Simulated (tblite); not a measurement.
## Run report: C5H10N2SSi, geometry relaxation (part 2 of 2)

The same run, continued: C5H10N2SSi, SMILES N#CCC1(N[SiH2]S)CC1; GFN2-xTB geometry optimisation, gas phase (tblite 0.8.0). It belongs to a series of runs on one base structure; here: H on C replaced by CH2CN.

Geometry of the input (Å):
```
N  -0.7573  -3.5716  -0.3919
C  -1.0462  -2.4855  -0.6906
C  -1.3953  -1.1337  -1.0538
C  -0.5628  -0.0990  -0.3201
N  0.8329  -0.2156  -0.5360
Si 1.8801  0.9206  0.2689
S  3.6079  -0.1455  1.0207
C  -1.1987  0.5639  0.8420
C  -1.1188  1.3089  -0.4557
H  -1.2052  -0.9485  -2.1322
H  -2.4663  -0.9023  -0.8321
H  1.0985  -0.4594  -1.5182
H  2.4158  1.8705  -0.7332
H  1.3232  1.6711  1.3688
H  3.9264  -1.0778  0.0092
H  -2.2587  0.2574  1.1024
H  -0.6597  0.9182  1.7306
H  -0.4166  2.1366  -0.5261
H  -2.0090  1.4009  -1.1147
```

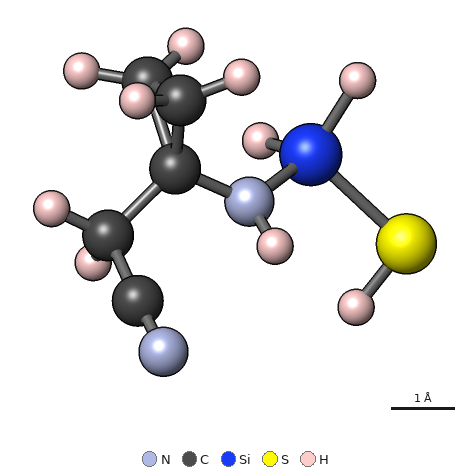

**Figure 1.** The geometry at step 106 of the log (ball-and-stick view, seen at a tilt).

Trajectory as extended XYZ, continued:
```
19
Properties=species:S:1:pos:R:3:forces:R:3 step=80 energy=-724.37074
N    -0.7680   -3.4233   -0.3448   -0.0040  -0.0230   0.0130
C    -0.9843   -2.3800   -0.7584   -0.0150  -0.0070   0.0150
C    -1.2190   -1.0474   -1.2518    0.0050   0.0030   0.0110
C    -0.6050   -0.0119   -0.3111    0.0210   0.0340  -0.0160
N     0.7877   -0.2317   -0.1026   -0.0010  -0.0240  -0.0030
Si    1.9676    0.9810    0.1655   -0.0150  -0.0380  -0.0050
S     3.8085   -0.0949    0.4056    0.0060   0.0030   0.0060
C    -1.4578    0.5308    0.8033    0.0030   0.0170   0.0100
C    -1.1391    1.3823   -0.3932    0.0010   0.0230   0.0080
H    -0.7622   -0.9644   -2.2433   -0.0040   0.0180   0.0000
H    -2.2948   -0.8825   -1.3375   -0.0080  -0.0230  -0.0350
H     0.9651   -1.1529    0.2811   -0.0270   0.0160  -0.0170
H     2.0397    1.8156   -1.0316    0.0160  -0.0030   0.0250
H     1.8548    1.7564    1.3986    0.0310   0.0290  -0.0290
H     3.6031   -1.0013   -0.5382   -0.0110   0.0330   0.0040
H    -2.4636    0.1630    0.9337   -0.0100  -0.0250  -0.0170
H    -0.9600    0.7774    1.7275    0.0040  -0.0190   0.0310
H    -0.4597    2.2063   -0.2578    0.0260   0.0040   0.0040
H    -1.9229    1.5870   -1.1069   -0.0180  -0.0160  -0.0060
19
Properties=species:S:1:pos:R:3:forces:R:3 step=93 energy=-724.37634
N    -0.8685   -3.4261   -0.3260    0.0060  -0.0130   0.0220
C    -1.0163   -2.3750   -0.7494   -0.0110   0.0150  -0.0070
C    -1.1810   -1.0378   -1.2609   -0.0040  -0.0020  -0.0070
C    -0.6085   -0.0083   -0.2870   -0.0180  -0.0130   0.0070
N     0.7763   -0.2270   -0.0320   -0.0130   0.0190   0.0000
Si    1.9872    0.9706    0.1451    0.0040   0.0090  -0.0060
S     3.8187   -0.1187    0.3875    0.0050  -0.0040   0.0070
C    -1.5043    0.5059    0.8078    0.0000  -0.0050  -0.0020
C    -1.1528    1.3818   -0.3622    0.0080   0.0060   0.0080
H    -0.6543   -0.9664   -2.2181   -0.0070  -0.0020  -0.0010
H    -2.2452   -0.8541   -1.4246    0.0050  -0.0020  -0.0190
H     0.9317   -1.1254    0.4084    0.0170  -0.0270  -0.0030
H     2.0509    1.7457   -1.0899   -0.0080  -0.0010  -0.0130
H     1.9489    1.8231    1.3297   -0.0170   0.0050   0.0030
H     3.6587   -0.9292   -0.6465    0.0010   0.0020   0.0010
H    -2.5095    0.1204    0.8886    0.0080   0.0010  -0.0030
H    -1.0461    0.7334    1.7579    0.0010  -0.0020  -0.0070
H    -0.4797    2.2051   -0.1931    0.0120   0.0170   0.0110
H    -1.9162    1.5911   -1.0973    0.0130  -0.0030   0.0110
19
Properties=species:S:1:pos:R:3:forces:R:3 step=106 energy=-724.37820
N    -0.8965   -3.4119   -0.2922   -0.0080  -0.0020   0.0050
C    -1.0347   -2.3689   -0.7387   -0.0030   0.0150  -0.0100
C    -1.1770   -1.0360   -1.2700   -0.0020  -0.0070   0.0160
C    -0.6116   -0.0119   -0.2852    0.0200   0.0080  -0.0180
N     0.7729   -0.2301   -0.0282    0.0020  -0.0020  -0.0030
Si    1.9818    0.9711    0.1321   -0.0080  -0.0090   0.0010
S     3.8097   -0.1162    0.4062    0.0090   0.0090   0.0010
C    -1.5079    0.4945    0.8118    0.0020   0.0000  -0.0110
C    -1.1459    1.3835   -0.3447    0.0120  -0.0040  -0.0070
H    -0.6274   -0.9787   -2.2151   -0.0070   0.0050   0.0080
H    -2.2349   -0.8429   -1.4611    0.0070   0.0040  -0.0010
H     0.9389   -1.1376    0.3895   -0.0060   0.0030   0.0040
H     2.0489    1.7199   -1.1194    0.0070   0.0090  -0.0030
H     1.9315    1.8456    1.3006   -0.0060  -0.0030  -0.0050
H     3.6817   -0.9011   -0.6516    0.0040  -0.0040   0.0020
H    -2.5160    0.1160    0.8799   -0.0120  -0.0100   0.0110
H    -1.0525    0.7051    1.7667    0.0000   0.0000   0.0040
H    -0.4666    2.1999   -0.1631   -0.0040  -0.0070   0.0060
H    -1.9043    1.6089   -1.0795   -0.0060  -0.0030   0.0020
19
Properties=species:S:1:pos:R:3:forces:R:3 step=120 energy=-724.37893
N    -0.9396   -3.4073   -0.2785   -0.0050   0.0020  -0.0030
C    -1.0578   -2.3660   -0.7349    0.0010   0.0090  -0.0020
C    -1.1779   -1.0342   -1.2737   -0.0010  -0.0030  -0.0030
C    -0.6071   -0.0137   -0.2891   -0.0040  -0.0100   0.0170
N     0.7774   -0.2330   -0.0345    0.0040  -0.0080  -0.0080
Si    1.9827    0.9723    0.1220    0.0060  -0.0040   0.0020
S     3.8228   -0.0915    0.4123   -0.0110  -0.0050  -0.0030
C    -1.5055    0.4830    0.8119    0.0060  -0.0020  -0.0020
C    -1.1432    1.3804   -0.3381   -0.0040   0.0060   0.0070
H    -0.6230   -0.9859   -2.2159    0.0010  -0.0050   0.0010
H    -2.2319   -0.8277   -1.4714    0.0010   0.0020  -0.0040
H     0.9423   -1.1404    0.3833    0.0050   0.0040   0.0040
H     2.0590    1.7156   -1.1325   -0.0070   0.0040  -0.0040
H     1.9142    1.8533    1.2845    0.0060   0.0000   0.0000
H     3.7088   -0.8923   -0.6359    0.0000   0.0080   0.0110
H    -2.5129    0.0998    0.8764    0.0120   0.0030   0.0080
H    -1.0524    0.6893    1.7693   -0.0030  -0.0060  -0.0080
H    -0.4645    2.1943   -0.1466    0.0040   0.0110  -0.0010
H    -1.9011    1.6133   -1.0705   -0.0110  -0.0050  -0.0100
19
Properties=species:S:1:pos:R:3:forces:R:3 step=133 energy=-724.37934
N    -0.9778   -3.4039   -0.2724   -0.0040  -0.0010   0.0000
C    -1.0792   -2.3631   -0.7336    0.0030   0.0000  -0.0050
C    -1.1789   -1.0325   -1.2788    0.0010   0.0020   0.0000
C    -0.6033   -0.0155   -0.2932   -0.0010   0.0010  -0.0020
N     0.7832   -0.2337   -0.0470   -0.0040   0.0000   0.0020
Si    1.9839    0.9761    0.1153   -0.0070  -0.0020   0.0050
S     3.8234   -0.0807    0.4296   -0.0020   0.0010  -0.0030
C    -1.4969    0.4736    0.8142    0.0020   0.0040   0.0030
C    -1.1449    1.3775   -0.3336    0.0000   0.0000  -0.0050
H    -0.6173   -0.9946   -2.2174    0.0040  -0.0030   0.0010
H    -2.2289   -0.8135   -1.4845    0.0000  -0.0010  -0.0030
H     0.9496   -1.1389    0.3754    0.0040   0.0020   0.0020
H     2.0589    1.7160   -1.1416    0.0040  -0.0010   0.0030
H     1.9120    1.8597    1.2756   -0.0060   0.0030  -0.0010
H     3.7258   -0.8836   -0.6177   -0.0010  -0.0040  -0.0030
H    -2.5024    0.0871    0.8839    0.0030  -0.0030   0.0050
H    -1.0387    0.6765    1.7694    0.0030   0.0010   0.0070
H    -0.4700    2.1955   -0.1439    0.0010  -0.0030  -0.0010
H    -1.9085    1.6073   -1.0616   -0.0020   0.0020  -0.0020
```

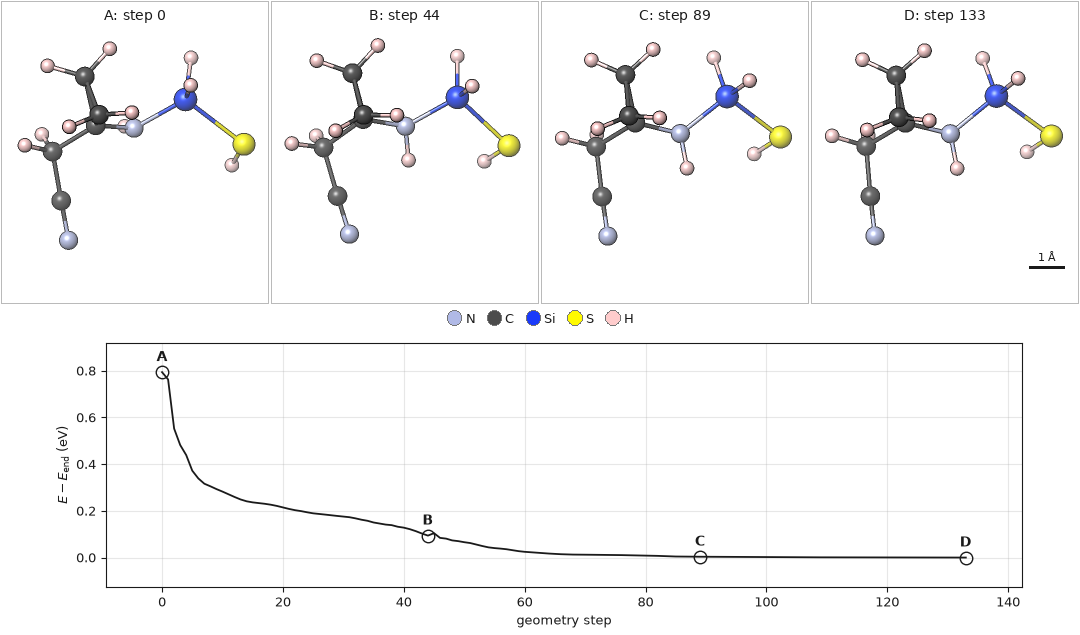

**Figure 2.** Frames of the relaxation (ball-and-stick view, seen at a tilt) above the curves, on which the letters mark them (steps are counted from 0).

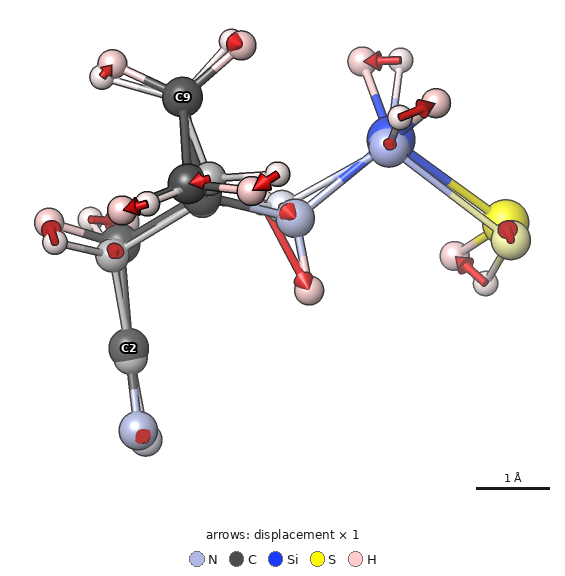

**Figure 3.** Start (faint) and end (solid) with the displacements as red arrows, at true length (ball-and-stick view, seen at a tilt). The two geometries are laid on each other by the best rigid fit. The energy falls by 0.794 eV in 133 geometry steps. Largest force component: 2.4 eV/Å at the start, 0.007 eV/Å at the end. H12 moves most after the best rigid fit: 2.02 Å. By element the largest moves are H 2.02 Å, S 0.62 Å, N 0.49 Å, C 0.33 Å, Si 0.19 Å. Among the contacts that change: S7–H15 1.412 → 1.323 Å, C8–H16 1.134 → 1.079 Å, N5–H12 1.046 → 1.013 Å, C9–H19 1.111 → 1.080 Å. Among the angles that change: C4–N5–Si6 117.9° → 126.2°, Si6–S7–H15 104.9° → 96.9°, C4–C8–H17 124.6° → 117.4°. (Atoms are counted from 1 in the order of the input.)

Key numbers:

| quantity | value |
| --- | --- |
| outcome | converged |
| total energy | −724.3793 eV |
| wall time | 2.1 s |
| peak memory | 0.18 GiB |

Hardware: one thread of Arm Neoverse N1. The host was shared with other jobs.
